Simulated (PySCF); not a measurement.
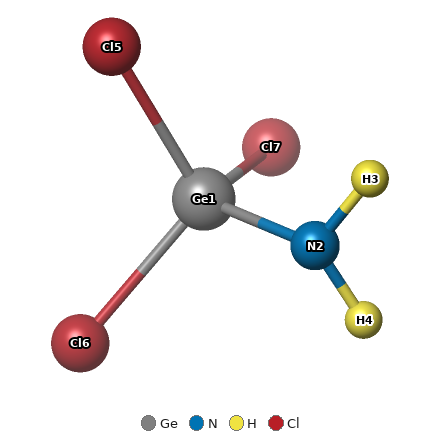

GeNH₂Cl₃ (Ge(NH2)Cl3), SMILES [NH2][Ge]([Cl])([Cl])[Cl], singlet. Vertical core-electron binding energies by ΔSCF (SCAN, pcX-2 on the ionised atom (unc-x2c-TZVPall on a metal), pcseg-1 elsewhere, spin-free X2C; PySCF 2.14.0, at a PBE0-D3(BJ)/def2-SVP geometry (no frequency check)), gas phase, against the vacuum level. One atom of each kind was ionised; within a panel, areas follow the number of like atoms and 2j + 1 (2p levels are split by first-order spin-orbit coupling, an approximation), Gaussians of 0.6 eV full width. Only the regions named are shown.

### Predict the Cl 2p photoelectron lines.

| level | atoms | binding energy (eV) |
| --- | --- | --- |
| Cl 2p1/2 | Cl5, Cl6, Cl7 | 207.9 |
| Cl 2p3/2 | Cl5, Cl6, Cl7 | 206.3 |

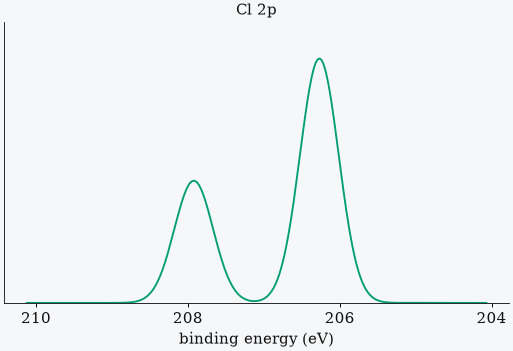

The PySCF run behind this (7 atoms in its input) took 26 s of wall time on one thread of AMD EPYC, with a peak memory of 0.51 GiB. The host was shared with other jobs.
